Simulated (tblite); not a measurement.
# doublet [SnH4SO2]+ at 3 levels

Aim: a comparison of 3 runs (GFN2-xTB, GFN1-xTB, IPEA1-xTB) of doublet [SnH4SO2]+. 

The calculation is run with tblite 0.8.0.

## Step 1: Starting point

The species is [SnH4SO2]+ (8 atoms), meant as a doublet with charge +1. As SMILES of the parent species, `[OH][SnH]([OH])[SH]`. Geometry: a GFN2-xTB relaxation, a rough one for these elements and not checked as a minimum. This is one conformer, not always the lowest. That shape belongs to the parent species and isn't relaxed for this state.

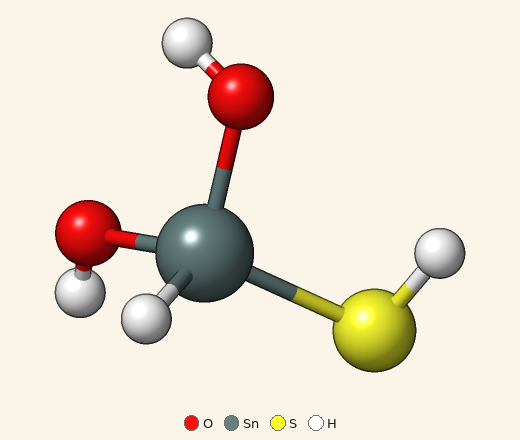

The structure, seen from a chosen angle (oxygen red, tin teal, sulfur yellow, hydrogen white).

## Step 2: Energy and forces at GFN2-xTB (run 1)

job.py reads:

```python
"""GFN2-xTB energy and gradient with ASE"""
import json
import numpy as np
from ase import Atoms
from ase.units import Bohr
from tblite.ase import TBLite
from ase.units import Debye

system = Atoms(["O", "Sn", "O", "S", "H", "H", "H", "H"], positions=Bohr * np.array([
    [-1.108797, 2.590569, -2.116644],
    [-0.021316, 0.537287, 0.762920],
    [3.192560, -0.781232, -0.424111],
    [-2.691896, -3.053438, 1.268346],
    [-2.883495, 2.842205, -2.333642],
    [0.471884, 2.439353, 3.303166],
    [3.803679, 0.058449, -1.905279],
    [-0.762637, -4.633212, 1.445263],
]))
start = system.get_positions()

system.calc = TBLite(
    method="GFN2-xTB",
    charge=1,
    multiplicity=2,
    accuracy=0.1,
    verbosity=0,
)
print(f"Energy: {system.get_potential_energy():.6f} eV")
print(f"Dipole: {np.linalg.norm(system.get_dipole_moment()) / Debye:.4f} D")
print("Charges:", np.round(system.get_charges(), 4))
print("Forces (eV/angstrom):")
for a, F in zip(system, system.get_forces()):
    print(f"{a.symbol:<2} {F[0]:11.6f} {F[1]:11.6f} {F[2]:11.6f}")
json.dump(dict(energy=system.get_potential_energy(), forces=system.get_forces().tolist(), dipole=system.get_dipole_moment().tolist(), charges=system.get_charges().tolist(),
               symbols=system.get_chemical_symbols(), start=start.tolist(), final=system.positions.tolist()), open("results.json", "w"))
```

Command:

```sh
python job.py
```

Log:

```text
Energy: -408.407634 eV
Dipole: 5.1857 D
Charges: [-0.4015  0.4135 -0.3993  0.2275  0.3579  0.2013  0.3731  0.2276]
Forces (eV/angstrom):
O     0.146146   -0.483647    0.431184
Sn    0.888475    1.078283   -0.403889
O    -0.575160   -0.072303    0.320069
S    -0.686487   -0.425932    0.059700
H    -0.249575    0.260754   -0.225720
H    -0.070311   -0.080865    0.057799
H     0.257130    0.075185   -0.269662
H     0.289781   -0.351475    0.030520
```

Run time: 0.49 s. Hardware: 1 thread of Intel Xeon at 2.50GHz (Skylake/Cascade Lake), shared host.

## Step 3: Energy and gradient at GFN1-xTB (run 2)

input.xyz reads:

```xyz
8
start geometry
O     -0.586750     1.370870    -1.120080
Sn    -0.011280     0.284320     0.403720
O      1.689430    -0.413410    -0.224430
S     -1.424490    -1.615810     0.671180
H     -1.525880     1.504030    -1.234910
H      0.249710     1.290850     1.747960
H      2.012820     0.030930    -1.008230
H     -0.403570    -2.451790     0.764800
```

script.py reads:

```python
import json
import numpy as np
from tblite.interface import Calculator
from tblite.interface import symbols_to_numbers

symbols = list(map(str, np.loadtxt("input.xyz", skiprows=2, usecols=0, dtype=str, ndmin=1)))
numbers = np.array(symbols_to_numbers(symbols))
positions = np.loadtxt("input.xyz", skiprows=2, usecols=(1, 2, 3), ndmin=2) / 0.5291772

calculator = Calculator("GFN1-xTB", numbers, positions, charge=1, uhf=1)
calculator.set("verbosity", 0)
calculator.set("accuracy", 0.1)
calculator.add("spin-polarization", 1.0)
result = calculator.singlepoint()

print(f"Total energy: {result.get('energy'):.8f} Eh")
eps = np.atleast_2d(result.get("orbital-energies")) * 27.211386
occ = np.atleast_2d(result.get("orbital-occupations"))
filled = occ.sum(axis=0) if eps.shape[0] == 1 else occ[0]
homo = np.nonzero(filled > 0.5)[0].max()
print(f"HOMO {eps[0, homo]:.4f} eV")
if homo + 1 < eps.shape[1]:
    print(f"LUMO {eps[0, homo + 1]:.4f} eV, gap {eps[0, homo + 1] - eps[0, homo]:.4f} eV")
mu = result.get("dipole") * 2.541746
print(f"|mu|: {np.linalg.norm(mu):.4f} D, components " + " ".join(f"{c:.4f}" for c in mu))
q = result.get("charges")
g = result.get("gradient")
print("atom     charge      dE/dx        dE/dy        dE/dz   (Eh/bohr)")
for i, s in enumerate(symbols):
    print(f"{s:<2}{i + 1:<3} {q[i]:9.4f} {g[i, 0]:12.7f} {g[i, 1]:12.7f} {g[i, 2]:12.7f}")
print(f"gradient norm {np.linalg.norm(g):.6f} Eh/bohr")
out = {k: np.asarray(result.get(k)).tolist() for k in ("energy", "gradient", "charges", "dipole", "orbital-energies", "orbital-occupations")}
out.update(symbols=symbols, positions=(positions * 0.529177210903).tolist())
json.dump(out, open("results.json", "w"))
```

Command:

```sh
python script.py
```

Log:

```text
Total energy: -17.19690269 Eh
HOMO -19.0068 eV
LUMO -14.1724 eV, gap 4.8343 eV
|mu|: 5.8777 D, components -3.8743 -1.3608 4.2054
atom     charge      dE/dx        dE/dy        dE/dz   (Eh/bohr)
O 1     -0.5038    0.0008507    0.0116614   -0.0180608
Sn2      0.5866   -0.0190425   -0.0209066    0.0120888
O 3     -0.5120    0.0155650   -0.0059522   -0.0064810
S 4      0.1173    0.0027021    0.0115052   -0.0028483
H 5      0.3896    0.0004370   -0.0048798    0.0065356
H 6      0.2521    0.0014900    0.0060533    0.0061061
H 7      0.4053   -0.0049059    0.0022228    0.0020128
H 8      0.2649    0.0029036    0.0002959    0.0006467
gradient norm 0.045399 Eh/bohr
```

Wall time 0.48 s (1 thread of Intel Xeon at 2.50GHz (Skylake/Cascade Lake), shared host).

## Step 4: Energy and forces at IPEA1-xTB (run 3)

run.py reads:

```python
import json
import numpy as np
from tblite.interface import Calculator
from tblite.interface import symbols_to_numbers

geometry = """
O     -0.586750     1.370870    -1.120080
Sn    -0.011280     0.284320     0.403720
O      1.689430    -0.413410    -0.224430
S     -1.424490    -1.615810     0.671180
H     -1.525880     1.504030    -1.234910
H      0.249710     1.290850     1.747960
H      2.012820     0.030930    -1.008230
H     -0.403570    -2.451790     0.764800
"""
lines = [l.split() for l in geometry.strip().splitlines()]
symbols = [l[0] for l in lines]
numbers = np.array(symbols_to_numbers(symbols))
positions = np.array([l[1:4] for l in lines], float) / 0.529177210903

calc = Calculator("IPEA1-xTB", numbers, positions, charge=1, uhf=1)
calc.set("verbosity", 0)
calc.set("accuracy", 0.1)
calc.add("spin-polarization", 1.0)
result = calc.singlepoint()

print(f"total energy: {result.get('energy') * 627.5095:.8f} kcal/mol")
eps = np.atleast_2d(result.get("orbital-energies")) * 27.211386
occ = np.atleast_2d(result.get("orbital-occupations"))
filled = occ.sum(axis=0) if eps.shape[0] == 1 else occ[0]
homo = np.nonzero(filled > 0.5)[0].max()
print(f"HOMO {eps[0, homo]:.4f} eV")
if homo + 1 < eps.shape[1]:
    print(f"LUMO {eps[0, homo + 1]:.4f} eV, gap {eps[0, homo + 1] - eps[0, homo]:.4f} eV")
mu = result.get("dipole") * 2.541746
print(f"Dipole moment: {np.linalg.norm(mu):.4f} D, components " + " ".join(f"{c:.4f}" for c in mu))
q = result.get("charges")
g = result.get("gradient")
print("atom     charge      dE/dx        dE/dy        dE/dz   (Eh/bohr)")
for i, s in enumerate(symbols):
    print(f"{s:<2}{i + 1:<3} {q[i]:9.4f} {g[i, 0]:12.7f} {g[i, 1]:12.7f} {g[i, 2]:12.7f}")
print(f"gradient norm {np.linalg.norm(g):.6f} Eh/bohr")
out = {k: np.asarray(result.get(k)).tolist() for k in ("energy", "gradient", "charges", "dipole", "orbital-energies", "orbital-occupations")}
out.update(symbols=symbols, positions=(positions * 0.529177210903).tolist())
json.dump(out, open("results.json", "w"))
```

Command:

```sh
python run.py
```

Log:

```text
total energy: -10902.87829197 kcal/mol
HOMO -17.4877 eV
LUMO -12.9058 eV, gap 4.5819 eV
Dipole moment: 4.6709 D, components -3.0145 -1.7002 3.1368
atom     charge      dE/dx        dE/dy        dE/dz   (Eh/bohr)
O 1     -0.2800   -0.0034714    0.0046939   -0.0022209
Sn2      0.3572   -0.0134224   -0.0335634   -0.0182860
O 3     -0.2861    0.0026205    0.0051394   -0.0032584
S 4      0.2087   -0.0012135    0.0127705   -0.0026644
H 5      0.2827    0.0060838   -0.0028599    0.0030781
H 6      0.2042    0.0059170    0.0184879    0.0187563
H 7      0.2789   -0.0026450   -0.0020707    0.0038571
H 8      0.2343    0.0061311   -0.0025978    0.0007383
gradient norm 0.052440 Eh/bohr
```

Run time: 0.41 s. Hardware: 1 thread of Intel Xeon at 2.50GHz (Skylake/Cascade Lake), shared host.

## Step 5: The series

| run | level | spin polarization | energy (Eh) | largest force (eV/Å) | wall time |
| --- | --- | --- | --- | --- | --- |
| 1 | GFN2-xTB | – | -15.008704 | 1.454 | 0.49 s |
| 2 | GFN1-xTB | 1 | -17.196903 | 1.581 | 0.48 s |
| 3 | IPEA1-xTB | 1 | -17.374842 | 2.083 | 0.41 s |

## Step 6: Results

| quantity | value |
| --- | --- |
| run 3: total energy | -17.37484 Eh |
| run 3: HOMO energy (α spin) | -17.49 eV |
| run 3: LUMO energy (α spin) | -12.91 eV |
| run 3: largest force on an atom | 2.083 eV/Å |

All runs together took 1.4 s, the longest 0.49 s.
